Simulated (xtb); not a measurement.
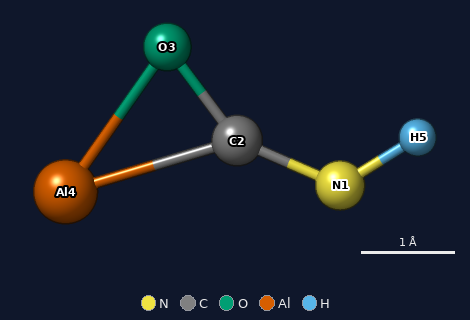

Fig. 1: The starting structure (ball-and-stick view, seen at a tilt; atoms are numbered from 1 in the order of the input). Sticks mark near contacts.

# Run report: CHAlNO, geometry relaxation (part 1 of 3)

CHAlNO, multiplicity 2, computed with GFN2-xTB (xtb 6.7.1 later snapshot).

**Input (mol.xyz)**
```
5
start
N      0.72775000    -0.12754000     1.58686000
C      0.18976000    -0.16990000     0.49180000
O     -0.41332000    -0.82817000    -0.40149000
Al    -0.22543000     1.01432000    -1.03512000
H      0.81968000    -0.90935000     2.21933000
```

Hardware: 1 thread of Arm Neoverse V2, 112 GiB of memory available, shared host.

Launch command:
```bash
xtb mol.xyz --gfn2 -o --uhf 1 > run.log
```

**Output**
```
* xtb version 6.7.1
   ID    Z sym.   atoms
    1    7 N      1
    2    6 C      2
    3    8 O      3
    4   13 Al     4
    5    1 H      5

           -------------------------------------------------
          |                Calculation Setup                |
           -------------------------------------------------

          program call               : xtb mol.xyz --gfn2 -o --uhf 1
          coordinate file            : mol.xyz
          omp threads                :                     1

           -------------------------------------------------
          |                 G F N 2 - x T B                 |
           -------------------------------------------------

      * Hamiltonian:
        H0-scaling (s, p, d)           1.850000    2.230000    2.230000
        zeta-weighting                 0.500000
      * Dispersion:
        s8                             2.700000
        a1                             0.520000
        a2                             5.000000
        s9                             5.000000
      * Repulsion:
        kExp                           1.500000    1.000000
        rExp                           1.000000
      * Coulomb:
        alpha                          2.000000
        third order                    shell-resolved
        anisotropic                    true
        a3                             3.000000
        a5                             4.000000
        cn-shift                       1.200000
        cn-exp                         4.000000
        max-rad                        5.000000

          ...................................................
          :                      SETUP                      :
          :.................................................:
          :  # basis functions                  23          :
          :  # atomic orbitals                  22          :
          :  # shells                           10          :
          :  # electrons                        19          :
          :  max. iterations                   250          :
          :  Hamiltonian                  GFN2-xTB          :
          :  restarted?                      false          :
          :  GBSA solvation                  false          :
          :  PC potential                    false          :
          :  electronic temp.          300.0000000     K    :
          :  accuracy                    1.0000000          :
          :  -> integral cutoff          0.2500000E+02      :
          :  -> integral neglect         0.1000000E-07      :
          :  -> SCF convergence          0.1000000E-05 Eh   :
          :  -> wf. convergence          0.1000000E-03 e    :
          :  Broyden damping             0.4000000          :
          :  net charge                          0          :
          :  unpaired electrons                  1          :
          ...................................................

 iter      E             dE          RMSdq      gap      omega  full diag
   1    -10.6716792 -0.106717E+02  0.809E+00    1.12       0.0  T
   2    -10.7063349 -0.346557E-01  0.406E+00    2.05       1.0  T
   3    -10.7145737 -0.823872E-02  0.345E+00    1.65       1.0  T
   4    -10.7243360 -0.976234E-02  0.155E+00    1.76       1.0  T
   5    -10.7264635 -0.212750E-02  0.380E-01    1.89       1.0  T
   6    -10.7265317 -0.681645E-04  0.166E-01    1.89       1.0  T
   7    -10.7265362 -0.454481E-05  0.999E-02    1.89       1.0  T
   8    -10.7265362  0.285843E-07  0.563E-02    1.89       1.0  T
   9    -10.7265389 -0.273981E-05  0.218E-02    1.89       2.1  T
  10    -10.7265396 -0.691047E-06  0.511E-03    1.89       8.7  T
  11    -10.7265396 -0.790780E-08  0.123E-03    1.89      36.3  T
  12    -10.7265396 -0.288739E-08  0.574E-04    1.89      77.9  T
  13    -10.7265396 -0.103306E-09  0.206E-04    1.89     216.8  T

   *** convergence criteria satisfied after 13 iterations ***

         #    Occupation            Energy/Eh            Energy/eV
      -------------------------------------------------------------
         1        2.0000           -0.7100630             -19.3218
       ...           ...                  ...                  ...
         4        2.0000           -0.5532618             -15.0550
         5        2.0000           -0.5413600             -14.7312
         6        2.0000           -0.5256346             -14.3032
         7        2.0000           -0.4305101             -11.7148
         8        2.0000           -0.4253055             -11.5732
         9        2.0000           -0.3558727              -9.6838
        10        1.0000           -0.3088130              -8.4032 (HOMO)
        11                         -0.2392933              -6.5115 (LUMO)
        12                         -0.2125816              -5.7846
        13                         -0.2083126              -5.6685
        14                         -0.1773784              -4.8267
        15                         -0.1415504              -3.8518
       ...                                ...                  ...
        22                          0.8932216              24.3058
      -------------------------------------------------------------
                  HL-Gap            0.0695196 Eh            1.8917 eV
             Fermi-level           -0.3031980 Eh           -8.2504 eV

 SCC (total)                   0 d,  0 h,  0 min,  0.002 sec
 SCC setup                      ...        0 min,  0.000 sec (  1.812%)
 Dispersion                     ...        0 min,  0.000 sec (  0.876%)
 classical contributions        ...        0 min,  0.000 sec (  0.165%)
 integral evaluation            ...        0 min,  0.000 sec ( 13.589%)
 iterations                     ...        0 min,  0.002 sec ( 61.553%)
 molecular gradient             ...        0 min,  0.000 sec ( 19.585%)
 printout                       ...        0 min,  0.000 sec (  2.132%)

         :::::::::::::::::::::::::::::::::::::::::::::::::::::
         ::                     SUMMARY                     ::
         :::::::::::::::::::::::::::::::::::::::::::::::::::::
         :: total energy             -10.611677637830 Eh    ::
         :: gradient norm              0.032697723597 Eh/a0 ::
         :: HOMO-LUMO gap              1.891725609275 eV    ::
         ::.................................................::
         :: SCC energy               -10.726539644292 Eh    ::
         :: -> isotropic ES            0.033435667534 Eh    ::
         :: -> anisotropic ES          0.001291271135 Eh    ::
         :: -> anisotropic XC          0.003586380501 Eh    ::
         :: -> dispersion             -0.002373608370 Eh    ::
         :: repulsion energy           0.114862006462 Eh    ::
         :: add. restraining           0.000000000000 Eh    ::
         :: total charge              -0.000000000000 e     ::
         :::::::::::::::::::::::::::::::::::::::::::::::::::::

      -----------------------------------------------------------
     |                   =====================                   |
     |                        A N C O P T                        |
     |                   =====================                   |
     |               Approximate Normal Coordinate               |
     |                Rational Function Optimizer                |
      -----------------------------------------------------------

          ...................................................
          :                      SETUP                      :
          :.................................................:
          :   optimization level            normal          :
          :   max. optcycles                   200          :
          :   ANC micro-cycles                  20          :
          :   degrees of freedom                 9          :
          :.................................................:
          :   RF solver                   davidson          :
          :   write xtbopt.log                true          :
          :   linear?                        false          :
          :   energy convergence         0.5000000E-05 Eh   :
          :   grad. convergence          0.1000000E-02 Eh/α :
          :   maximum RF displ.          1.0000000          :
          :   Hlow (freq-cutoff)         0.1000000E-01      :
          :   Hmax (freq-cutoff)         5.0000000          :
          :   S6 in model hess.         20.0000000          :
          ...................................................

generating ANC from exact Hessian ...
Using Lindh-Hessian (1995)
 Shifting diagonal of input Hessian by    2.0286526172808659E-003
 Lowest  eigenvalues of input Hessian
    0.000000    0.000000    0.000000    0.000000    0.000000    0.000000
    0.010000    0.020346    0.106953    0.180345    0.569244    0.853276
    0.893053    1.538631    2.638388
 Highest eigenvalues
    0.180345    0.569244    0.853276    0.893053    1.538631    2.638388

........................................................................
.............................. CYCLE    1 ..............................
........................................................................

 iter      E             dE          RMSdq      gap      omega  full diag
   1    -10.7265396 -0.107265E+02  0.156E-04    1.89       0.0  T
   2    -10.7265396 -0.114699E-10  0.144E-04    1.89     310.0  T
   3    -10.7265396 -0.301981E-11  0.910E-05    1.89     491.6  T
     SCC iter.                  ...        0 min,  0.000 sec
     gradient                   ...        0 min,  0.000 sec
 * total energy  :   -10.6116776 Eh     change       -0.1630340E-10 Eh
   gradient norm :     0.0326984 Eh/α   predicted     0.0000000E+00 (-100.00%)
   displ. norm   :     0.1367979 α      lambda       -0.2956266E-02
   maximum displ.:     0.1165159 α      in ANC's #3, #4, #1, ...

........................................................................
.............................. CYCLE    2 ..............................
........................................................................

 iter      E             dE          RMSdq      gap      omega  full diag
   1    -10.7197699 -0.107198E+02  0.613E-01    2.01       0.0  T
   2    -10.7197922 -0.223014E-04  0.644E-01    1.97       1.0  T
   3    -10.7200151 -0.222905E-03  0.397E-01    1.98       1.0  T
   4    -10.7199997  0.154359E-04  0.112E-01    2.00       1.0  T
   5    -10.7200166 -0.168709E-04  0.385E-02    1.99       1.2  T
   6    -10.7200186 -0.208719E-05  0.193E-02    1.99       2.3  T
   7    -10.7200187 -0.431489E-07  0.338E-03    1.99      13.2  T
   8    -10.7200187 -0.948671E-08  0.122E-03    1.99      36.5  T
   9    -10.7200187 -0.616350E-09  0.693E-04    1.99      64.5  T
  10    -10.7200187 -0.159835E-09  0.404E-04    1.99     110.8  T
     SCC iter.                  ...        0 min,  0.001 sec
     gradient                   ...        0 min,  0.000 sec
 * total energy  :   -10.6140065 Eh     change       -0.2328814E-02 Eh
   gradient norm :     0.0271218 Eh/α   predicted    -0.1505794E-02 ( -35.34%)
   displ. norm   :     0.3709061 α      lambda       -0.4792872E-02
   maximum displ.:     0.2836876 α      in ANC's #3, #1, #4, ...

........................................................................
.............................. CYCLE    3 ..............................
........................................................................

 iter      E             dE          RMSdq      gap      omega  full diag
   1    -10.7043692 -0.107044E+02  0.169E+00    2.18       0.0  T
   2    -10.7042084  0.160770E-03  0.167E+00    2.12       1.0  T
   3    -10.7057683 -0.155995E-02  0.949E-01    2.17       1.0  T
   4    -10.7056567  0.111642E-03  0.303E-01    2.20       1.0  T
   5    -10.7057803 -0.123625E-03  0.121E-01    2.18       1.0  T
   6    -10.7057968 -0.165194E-04  0.598E-02    2.18       1.0  T
   7    -10.7057975 -0.616681E-06  0.144E-02    2.18       3.1  T
   8    -10.7057974  0.100122E-07  0.717E-03    2.18       6.2  T
   9    -10.7057975 -0.681397E-07  0.333E-03    2.18      13.4  T
  10    -10.7057975 -0.362586E-08  0.171E-03    2.18      26.2  T
  11    -10.7057975 -0.148239E-09  0.739E-04    2.18      60.5  T
  12    -10.7057975 -0.155069E-08  0.390E-04    2.18     114.6  T
     SCC iter.                  ...        0 min,  0.001 sec
     gradient                   ...        0 min,  0.000 sec
 * total energy  :   -10.6145807 Eh     change       -0.5742518E-03 Eh
   gradient norm :     0.0426527 Eh/α   predicted    -0.2726126E-02 ( 374.73%)
   displ. norm   :     0.4784013 α      lambda       -0.8909161E-02
   maximum displ.:     0.3461403 α      in ANC's #1, #3, #2, ...

........................................................................
.............................. CYCLE    4 ..............................
........................................................................

 iter      E             dE          RMSdq      gap      omega  full diag
   1    -10.6978506 -0.106979E+02  0.193E+00    2.37       0.0  T
   2    -10.6971009  0.749686E-03  0.183E+00    2.32       1.0  T
   3    -10.6994618 -0.236085E-02  0.102E+00    2.37       1.0  T
   4    -10.6994488  0.129772E-04  0.457E-01    2.39       1.0  T
   5    -10.6996248 -0.175948E-03  0.171E-01    2.38       1.0  T
   6    -10.6996450 -0.202175E-04  0.784E-02    2.38       1.0  T
   7    -10.6996463 -0.137375E-05  0.216E-02    2.38       2.1  T
   8    -10.6996464 -0.103223E-06  0.122E-02    2.38       3.7  T
   9    -10.6996468 -0.304808E-06  0.348E-03    2.38      12.9  T
  10    -10.6996467  0.159213E-08  0.223E-03    2.38      20.1  T
  11    -10.6996467 -0.531694E-09  0.134E-03    2.38      33.4  T
  12    -10.6996468 -0.551698E-08  0.446E-04    2.38     100.2  T
  13    -10.6996468 -0.134310E-09  0.137E-04    2.38     325.6  T
     SCC iter.                  ...        0 min,  0.001 sec
     gradient                   ...        0 min,  0.000 sec
 * total energy  :   -10.6144680 Eh     change        0.1127328E-03 Eh
   gradient norm :     0.0479271 Eh/α   predicted    -0.5474092E-02 (*******%)
   displ. norm   :     0.2820062 α      lambda       -0.6903522E-02
   maximum displ.:     0.2209540 α      in ANC's #3, #1, #4, ...

........................................................................
.............................. CYCLE    5 ..............................
........................................................................

 iter      E             dE          RMSdq      gap      omega  full diag
   1    -10.7185895 -0.107186E+02  0.108E+00    2.24       0.0  T
   2    -10.7184233  0.166181E-03  0.109E+00    2.31       1.0  T
   3    -10.7192099 -0.786584E-03  0.649E-01    2.29       1.0  T
   4    -10.7191287  0.812068E-04  0.314E-01    2.28       1.0  T
   5    -10.7192141 -0.854586E-04  0.955E-02    2.29       1.0  T
   6    -10.7192253 -0.111580E-04  0.381E-02    2.28       1.2  T
   7    -10.7192263 -0.104187E-05  0.110E-02    2.28       4.1  T
   8    -10.7192264 -0.730752E-07  0.403E-03    2.28      11.1  T
   9    -10.7192264 -0.257847E-07  0.178E-03    2.28      25.1  T
  10    -10.7192264 -0.123518E-08  0.580E-04    2.28      77.1  T
  11    -10.7192264 -0.400586E-10  0.379E-04    2.28     117.9  T
     SCC iter.                  ...        0 min,  0.001 sec
     gradient                   ...        0 min,  0.000 sec
 * total energy  :   -10.6179131 Eh     change       -0.3445109E-02 Eh
   gradient norm :     0.0183269 Eh/α   predicted    -0.3726275E-02 (   8.16%)
   displ. norm   :     0.0708370 α      lambda       -0.6875971E-03
   maximum displ.:     0.0494867 α      in ANC's #3, #1, #5, ...

........................................................................
.............................. CYCLE    6 ..............................
........................................................................

 iter      E             dE          RMSdq      gap      omega  full diag
   1    -10.7191041 -0.107191E+02  0.475E-01    2.34       0.0  T
   2    -10.7189956  0.108438E-03  0.491E-01    2.31       1.0  T
   3    -10.7193215 -0.325884E-03  0.208E-01    2.33       1.0  T
   4    -10.7193183  0.324065E-05  0.671E-02    2.34       1.0  T
   5    -10.7193238 -0.548148E-05  0.411E-02    2.34       1.1  T
   6    -10.7193257 -0.192004E-05  0.163E-02    2.34       2.7  T
   7    -10.7193258 -0.145775E-06  0.380E-03    2.34      11.8  T
   8    -10.7193258  0.546202E-08  0.211E-03    2.34      21.2  T
   9    -10.7193258 -0.610025E-08  0.991E-04    2.34      45.1  T
  10    -10.7193258 -0.310263E-08  0.304E-04    2.34     146.9  T
     SCC iter.                  ...        0 min,  0.001 sec
     gradient                   ...        0 min,  0.000 sec
 * total energy  :   -10.6184612 Eh     change       -0.5480711E-03 Eh
   gradient norm :     0.0150626 Eh/α   predicted    -0.3455248E-03 ( -36.96%)
   displ. norm   :     0.1299279 α      lambda       -0.1230151E-02
   maximum displ.:     0.0804300 α      in ANC's #3, #4, #5, ...

........................................................................
.............................. CYCLE    7 ..............................
........................................................................
```

Time and hardware: the xtb run behind this (5 atoms in its input) took 0.04 s of wall time on one thread of Arm Neoverse V2. The machine was shared, so the time is rough.
